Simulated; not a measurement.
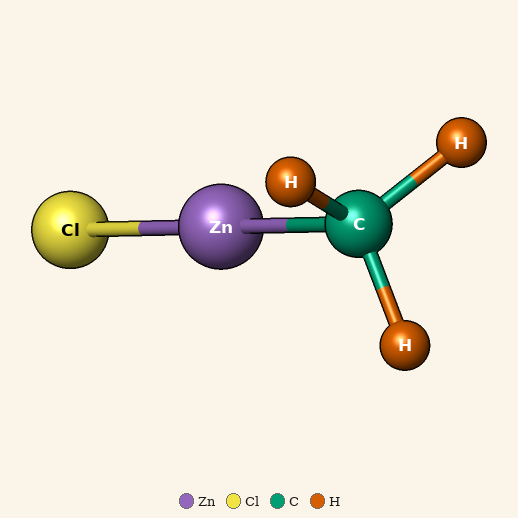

Sticks follow a distance rule. Harmonic vibrations computed with RKS PBE0-D4/def2-TZVP at a stationary point of the same level.

Q: Minimum or transition state?

A: A minimum: no imaginary frequency, and the lowest mode lies at 122 cm⁻¹.

Q: List the wavenumbers.

A: 12 modes: 122, 122, 392, 595, 710, 710, 1204, 1448, 1448, 3059, 3150, 3150 cm⁻¹.

The PBE0-D4/def2-TZVP vibrational analysis behind this (6 atoms in its input) took 36 s on 8 threads of Intel Xeon at 2.5 GHz. The host was shared, and the program was a development build.
